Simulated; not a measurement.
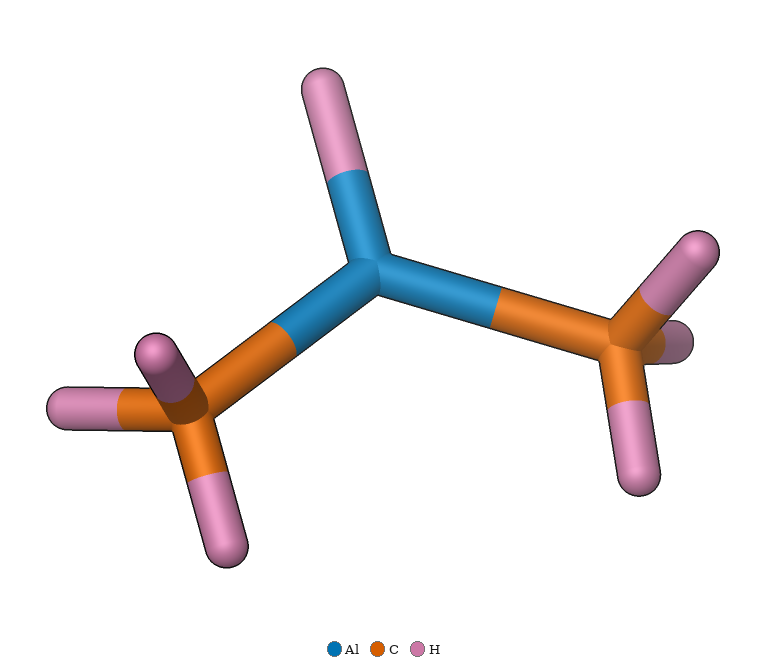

The computed structure is the end point of a PBE0-D4/def2-TZVP optimisation. Level of theory: RKS PBE0-D4/def2-TZVP.

Predict the main results.

The species is C₂H₇Al.
- dipole moment: 0.67 D
- harmonic zero-point energy: 201.6 kJ/mol
- dispersion correction: −11.0 kJ/mol

The PBE0-D4/def2-TZVP vibrational analysis behind this (10 atoms in its input) took 48 s of wall time on 4 threads of Arm Neoverse V1. The host was shared, so the time is rough. The program was a development build.
